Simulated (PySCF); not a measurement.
Frequency calculation, with input and output: GaHF (charge +1)

The run: frequency calculation of GaHF, charge +1. Method and program: PBE0-D3(BJ)/def2-TZVPD harmonic vibrations by differences of gradients, gas phase (PySCF 2.14.0).

The geometry comes from this level: PBE0-D3(BJ)/def2-TZVPD.

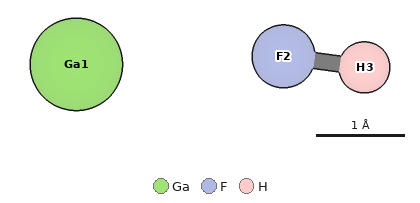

Fig. 1: The structure (ball-and-stick view, seen on its broad side; atoms are numbered from 1 in the order of the input). Sticks mark near contacts.

Results in brief

- outcome: converged
- total energy: −2024.749878 hartree
- hardware: 1 CPU thread, shared host
- wall time: 74 s
- peak memory: 0.48 GiB

Input file
```
{"job": {"kind": "irdft", "xc": "PBE0", "basis": "def2-TZVPD", "disp": "d3bj", "grid": 3}, "charge": 1, "multiplicity": 1, "parts": [{"atoms": "0-0", "charge": 1, "multiplicity": 1}, {"atoms": "1-2", "charge": 0, "multiplicity": 1}]}
Ga     0.014470     0.067354    -0.131316
F      0.085145     2.438940    -0.111410
H      0.257902     3.352073    -0.032652
```

The first line tells a small driver script what to run in PySCF; the rest is the geometry in Å.

Launched with:
```bash
OMP_NUM_THREADS=1 python <driver script> task.json out
```

What the program printed
```
coarse grid: 15192 points
cycle   1  E = -2024.6851725717  dE = -3.086e-01  |g| = 7.658e-01  |ddm| = 9.673e-01
cycle   2  E = -2024.6466115390  dE =  3.856e-02  |g| = 1.031e+00  |ddm| = 1.043e+00
cycle   3  E = -2024.7494458252  dE = -1.028e-01  |g| = 6.295e-02  |ddm| = 4.320e-01
cycle   4  E = -2024.7497485973  dE = -3.028e-04  |g| = 3.762e-02  |ddm| = 4.712e-02
cycle   5  E = -2024.7499101622  dE = -1.616e-04  |g| = 2.507e-03  |ddm| = 1.575e-02
cycle   6  E = -2024.7499107764  dE = -6.143e-07  |g| = 6.470e-04  |ddm| = 2.073e-03
final grid: 44976 points
cycle   7  E = -2024.7498776748  dE = -3.281e-08  |g| = 7.746e-04  |ddm| = 9.237e-04
cycle   8  E = -2024.7498776494  dE =  2.541e-08  |g| = 1.000e-03  |ddm| = 7.847e-04
cycle   9  E = -2024.7498777195  dE = -7.013e-08  |g| = 2.479e-05  |ddm| = 4.324e-04
cycle  10  E = -2024.7498777196  dE = -1.132e-10  |g| = 2.509e-06  |ddm| = 2.397e-05
```

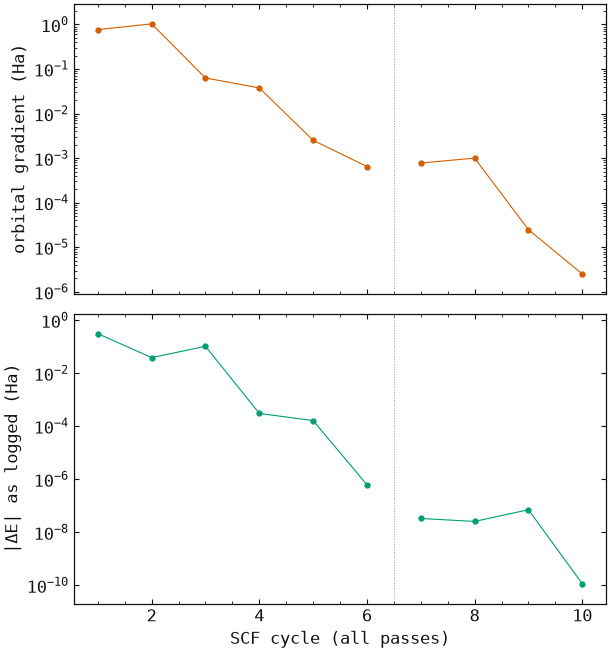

Fig. 2: Convergence of the self-consistent field: orbital gradient and size of the energy change against the SCF cycle. The dotted line marks the change from a coarse to the final integration grid. The first 6 cycles use a coarse grid, the final grid takes over at cycle 7, and the field converges after 10 cycles in all.

```
converged SCF energy = -2024.7498777196

mode    cm-1     km/mol
  1      98.8    192.28
  2     171.4     30.35
  3    3960.1    361.29
```

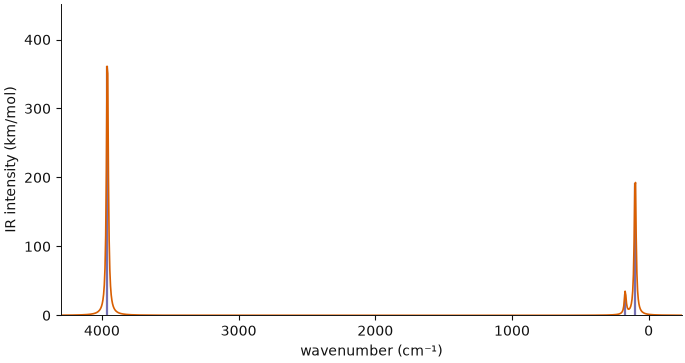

Fig. 3: Harmonic infrared spectrum, unscaled: sticks (degenerate modes added up, dark ones marked on the axis) with a Lorentzian envelope of 16 cm⁻¹ full width, scaled to the tallest stick. 3 modes from 99 to 3960 cm⁻¹, none imaginary. The strongest line is at 3960 cm⁻¹ (361 km/mol). All modes, in cm⁻¹ (km/mol): 99 (192), 171 (30), 3960 (361).

Hardware: one thread of Arm Neoverse N1. The machine was shared with other jobs.
